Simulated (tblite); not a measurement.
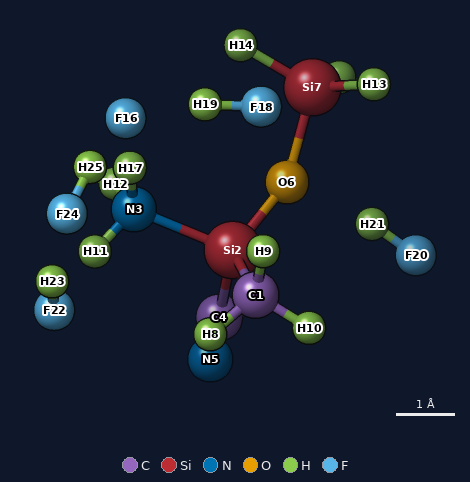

**Figure 1.** The input geometry (ball-and-stick view, seen at a tilt; atoms are numbered from 1 in the order of the input).

**Frequency calculation, with input and output: C2H13F5N2OSi2**

System: C2H13F5N2OSi2.
Method: GFN2-xTB harmonic vibrations, gas phase (tblite 0.8.0).

Input file:
```
{"job": {"kind": "ir", "xc": "GFN2-xTB", "basis": "xTB"}, "charge": 0, "multiplicity": 1, "parts": [{"atoms": "0-14", "charge": 0, "multiplicity": 1}, {"atoms": "15-16", "charge": 0, "multiplicity": 1}, {"atoms": "17-18", "charge": 0, "multiplicity": 1}, {"atoms": "19-20", "charge": 0, "multiplicity": 1}, {"atoms": "21-22", "charge": 0, "multiplicity": 1}, {"atoms": "23-24", "charge": 0, "multiplicity": 1}]}
C     -0.740016     1.622283     0.017506
Si    -0.005655    -0.094403    -0.159276
N     -0.304262    -0.643517    -1.904693
C     -0.866471    -1.477996     0.762606
N     -1.408849    -2.316683     1.318865
O      1.557531    -0.302218     0.123784
Si     3.148031    -0.113111    -0.446438
H     -1.767206     1.655078    -0.334496
H     -0.162942     2.355115    -0.542073
H     -0.737972     1.937271     1.057145
H     -1.308174    -0.619731    -2.124552
H      0.051189    -1.574840    -2.107553
H      3.570235     1.187577     0.027088
H      3.093916    -0.408021    -1.870575
H      3.763598    -1.229609     0.278016
F      0.602744     1.172023    -3.547376
H      0.138504     0.022795    -2.598827
F      1.994637     1.880141    -1.780039
H      1.501027     1.688642    -2.614926
F      1.728380     0.010234     2.730141
H      1.770803    -0.142085     1.797928
F     -2.751662     0.432574    -2.581316
H     -2.491376     1.171028    -3.148752
F     -1.528888     2.079442    -3.884953
H     -0.570473     1.791467    -3.862349
```

The first line tells a small driver script what to run in tblite; the rest is the geometry in Å.

Hardware: 1 CPU thread, shared host.

Launched with:
```bash
OMP_NUM_THREADS=1 python <driver script> task.json out
```

What the program printed:
```
mode    cm-1     km/mol
  1      11.1      2.83
  2      18.6      2.24
  3      33.3      0.47
  4      37.0      3.88
  5      50.7      0.43
  6      52.6      1.47
  7      65.4      8.31
  8      71.2     12.38
  9      77.0      1.03
 10      87.9      6.22
 11     110.1      4.37
 12     114.4      0.69
 13     132.9      8.67
 14     138.3     12.39
 15     146.2     14.45
 16     178.5     13.52
 17     206.6     10.37
 18     222.4      9.27
 19     263.4     34.36
 20     295.9     76.78
 21     317.0     22.28
 22     328.9     18.75
 23     338.3     12.43
 24     343.8     27.93
 25     373.0     62.91
 26     391.0     26.16
 27     419.3    101.66
 28     487.6     28.32
 29     551.3    113.45
 30     577.7     26.99
 31     608.8    134.95
 32     620.3     62.81
 33     622.1     68.36
 34     634.1     71.75
 35     704.4    118.36
 36     752.6     75.96
 37     762.4    171.83
 38     773.1    399.59
 39     802.6    121.44
 40     808.2    192.82
 41     818.3    144.18
 42     830.4    223.33
 43     840.8    587.89
 44     843.9    199.47
 45     855.5    250.89
 46     886.6    109.17
 47     953.5    547.23
 48    1001.5    771.14
 49    1040.5    668.96
 50    1360.5    311.61
 51    1374.1     60.33
 52    1401.3     57.48
 53    1424.7     59.38
 54    1437.3     62.57
 55    1445.2      9.56
 56    2241.0    338.90
 57    2318.2    225.50
 58    2371.3      9.17
 59    2400.7    753.93
 60    2403.7   1636.52
 61    2564.0   1111.10
 62    2917.0   1401.35
 63    3029.4      4.83
 64    3044.9      4.09
 65    3046.4      5.21
 66    3118.9   1220.20
 67    3228.8    337.35
 68    3385.0     29.11
 69    3455.4    613.33
```

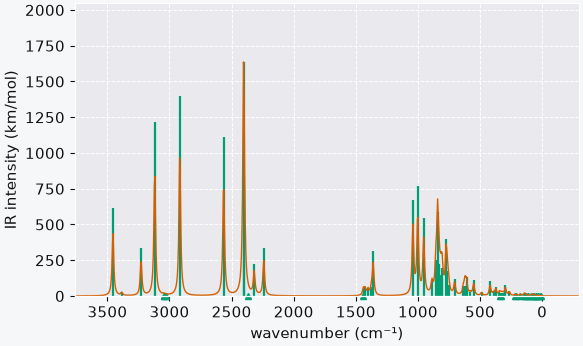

**Figure 2.** Harmonic infrared spectrum, unscaled: sticks (degenerate modes added up, dark ones marked on the axis) with a Lorentzian envelope of 16 cm⁻¹ full width, scaled to the tallest stick. 69 modes from 11 to 3455 cm⁻¹, none imaginary. The strongest line is at 2404 cm⁻¹ (1637 km/mol).

Results in brief:

```csv
quantity,value
outcome,converged
wall time,2.4 s
peak memory,0.19 GiB
```

Hardware used: one thread of Arm Neoverse V2. The machine was shared with other jobs.
